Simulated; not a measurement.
## Geometry relaxation, with input and output: Al$_{4}$P$_{4}$F (part 1 of 4)

Al$_{4}$P$_{4}$F (slab, 9 atoms in the cell), computed with DFT PBE+D3(BJ), scalar-relativistic, plane waves, PAW, PAW set soft_1, spin-polarised.

The input holds or restrains some coordinates. Figures and captions count atoms from 1; the log counts them from 0 in places.

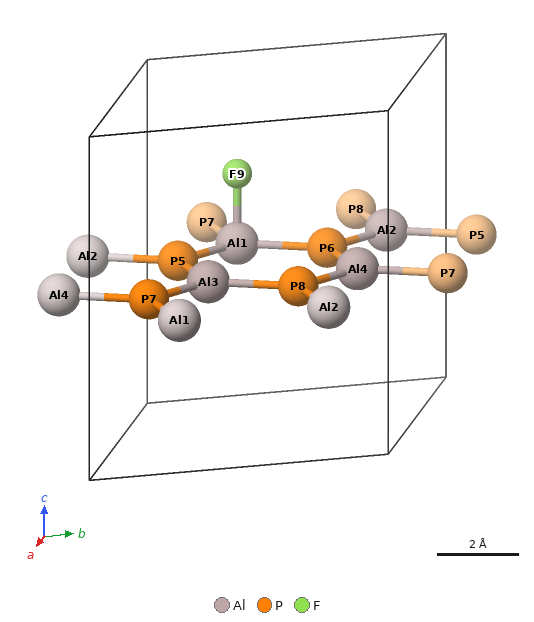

Fig. 1: The starting structure (ball-and-stick view of the cell of the calculation, with the vacuum cut short, seen slightly off an axis; neighbours outside the cell are drawn fainter; atoms are numbered from 1 in the order of the input).

The input
```yaml
crystal:
  lattice:
    - [7.8526112915, -1.0e-10, 0.0]
    - [-3.9263056457, 6.8005608646, 0.0]
    - [0.0, 0.0, 15.5087508995]
  atoms:
    - { symbol: Al, position: [0.1666666667, 0.3333333333, 0.2584831574] }
    - { symbol: Al, position: [0.1666666667, 0.8333333333, 0.2584831574] }
    - { symbol: Al, position: [0.6666666667, 0.3333333333, 0.2584831574] }
    - { symbol: Al, position: [0.6666666667, 0.8333333333, 0.2584831574] }
    - { symbol: P, position: [0.3333333333, 0.1666666667, 0.2579189018] }
    - { symbol: P, position: [0.3333333333, 0.6666666667, 0.2579189018] }
    - { symbol: P, position: [0.8333333333, 0.1666666667, 0.2579189018] }
    - { symbol: P, position: [0.8333333333, 0.6666666667, 0.2579189018] }
    - { symbol: F, position: [0.1666666667, 0.3333333333, 0.3732570687], spin: 1.0 }
basis:
  ecutwfc: 420
kpoints:
  mp_grid: { grid: [6, 6, 1] }
hamiltonian:
  xc: pbe
  pseudopotentials: { kind: paw, paw: { folder: soft_1 } }
  dispersion: d3bj
scf:
  occupations: { method: gaussian, width: 0.05 }
output:
  forces: true
  eigenvalues: true
  populations: true
magnetization:
  spin_polarized: true
relax:
  adjacent_minimum: "off"
  f_tol: 0.025
  max_steps: 16
  constraints: [{ sites: [0, 1, 2, 3, 4, 5, 6, 7] }, { sites: [8], fix: xy }]
efield:
  axis: 3
  dipole_correction: true
  ramp_width: 0.04
```

Hardware: 1 thread of Arm Neoverse N1, 98 GiB of memory available, shared host.

Launched with:
```bash
dft run input.yaml --threads 1 --pin off --max-ram 3072MiB --backend cpu --events-out ev --progress --plain --runs-dir out
```

Log
```
Engine: dft, aarch64-unknown-linux-gnu
Pseudopotentials: kind: paw
Pseudopotential: Al, paw, valence charge 3, recommended cutoff 420 eV (normal), [file]
Pseudopotential: P, paw, valence charge 5, recommended cutoff 420 eV (normal), [file]
Pseudopotential: F, paw, valence charge 7, recommended cutoff 420 eV (normal), [file]
Functional definition: PBE
  parameter kappa = 0.804
  parameter beta = 0.06672455060314922
  exchange = pbe_x(kappa = kappa, mu = beta*pi^2/3)
  correlation = pbe_c(beta = beta)
Crystal: 9 atoms, lattice volume = 828.201 Å³
Basis set: ecut = 420 eV, 16149 PW (Γ), exchange–correlation on 108×108×216 points (8 copies of the dense FFT grid, shifted against one another)
Bands: 29, of which v1, the nominal top of the filled ones, is band 20 counted from 1 (19 counted from 0)
Symmetry: 6 space group operations
k-points: 7 of 36 (time reversal used)
Non-local potential: Al, projectors of the file, l = 0: 2, l = 1: 2, l = 2: 1
Non-local potential: P, projectors of the file, l = 0: 2, l = 1: 2, l = 2: 1
Non-local potential: F, projectors of the file, l = 0: 2, l = 1: 2, l = 2: 1
PAW form: soft (Blöchl's): semilocal exchange-correlation on the pseudo side does not see the compensation charge
PAW one-centre angular grid: Al, 110 points (default); XC on 64 Gauss nodes
PAW one-centre angular grid: P, 110 points (default); XC on 64 Gauss nodes
PAW one-centre angular grid: F, 110 points (default); XC on 64 Gauss nodes
Initial density: superposition of atomic densities (neutral atoms: chi_scale 0, normalization atom)
Starting moments: Σ|m| = 1 μB on 1 of 9 sites
Initial wavefunctions: pseudopotential atomic-orbital guess
Functional: x = pbe(κ = 0.804, μ = 0.2195149727645171), c = pbe(β = 0.06672455060314922)
```
